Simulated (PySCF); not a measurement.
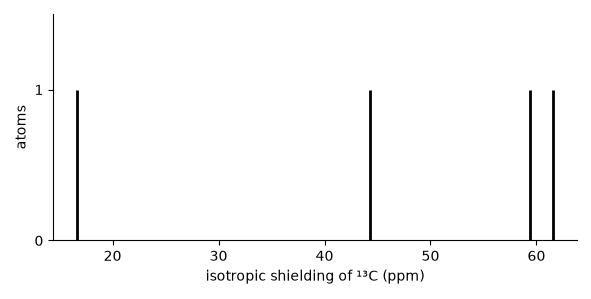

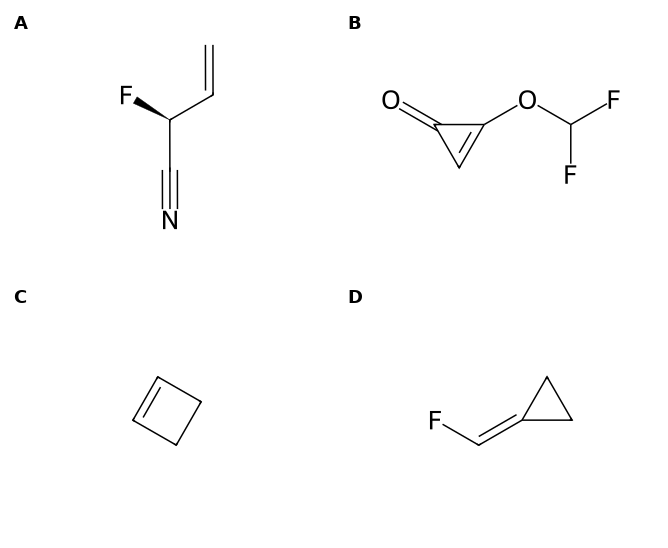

The sticks are computed shieldings of one of the molecules, for one fixed geometry (GFN2-xTB) with near-equal lines merged to their mean. Low shielding means a high chemical shift. Method: GIAO PBE0/pcSseg-1 NMR shielding, non-relativistic, gas phase (PySCF 2.14.0).

Which molecule gives this pattern?

Answer. B, `O=c1cc1OC(F)F`. Its 4 C atoms give lines at 16.6, 44.2, 59.4, 61.6 ppm.

Time and hardware: 4 timed runs behind this (PBE0/pcSseg-1 NMR shielding; inputs of 10 atoms) needed 5.7 to 14 s of wall time each, on one thread (processor not recorded).
